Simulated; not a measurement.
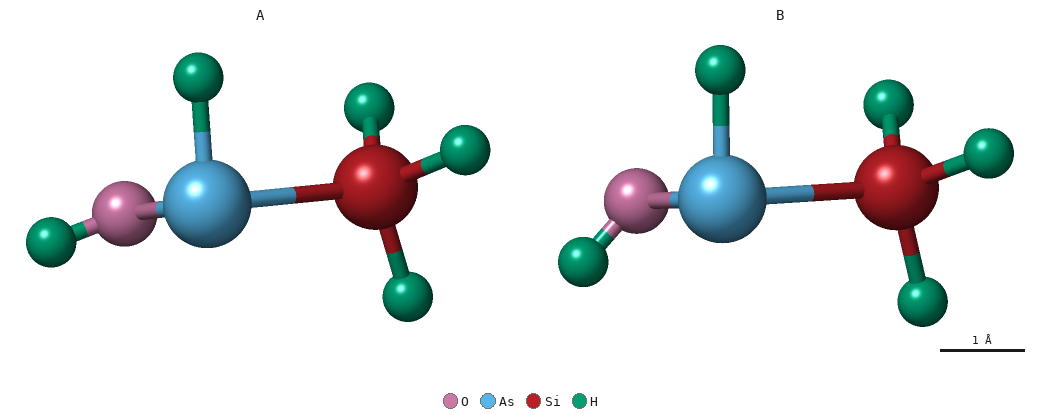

Two geometries of SiAsH5O, drawn at one scale. One is the start of a relaxation, the other its converged end. Style: ball-and-stick. Shown from a free direction.

Method: RKS PBE/def2-SVP. Settings: no spin polarisation; force threshold 0.02 eV/Å; at most 50 steps.

### Which one is relaxed?

Structure B is the relaxed one. The run was meant to prepare an end point of a later path (hydrogen shift) calculation, from a guessed geometry; whether the relaxed structure still is that end point isn't judged here. The energy falls by 0.129 eV in 5 accepted moves (7 points after the start). The largest force component goes from 1.1 to 0.014 eV/Å. The line search rejected the trial steps at points 4, 6 of the run, counted from 0. An H atom moves most after the best rigid fit: 0.28 Å. Largest moves by element: H 0.28 Å, O 0.18 Å, As 0.09 Å, Si 0.02 Å. Near-neighbour distances that change, for instance: As–Si 2.329 → 2.401 Å, H–Si 1.469 → 1.507 Å, As–O 1.811 → 1.848 Å, As–H 1.517 → 1.549 Å. Among the angles between lasting bonds that change: As–O–H 111.2° → 104.9°, As–Si–H 113.2° → 111.1°. Among other motions, groups turn about As–O by about 30°. Cost: 4.7 s on 2 threads of AMD EPYC 9R45 96-Core Processor (Zen 5), with other jobs on the host, peak memory 0.14 GiB.
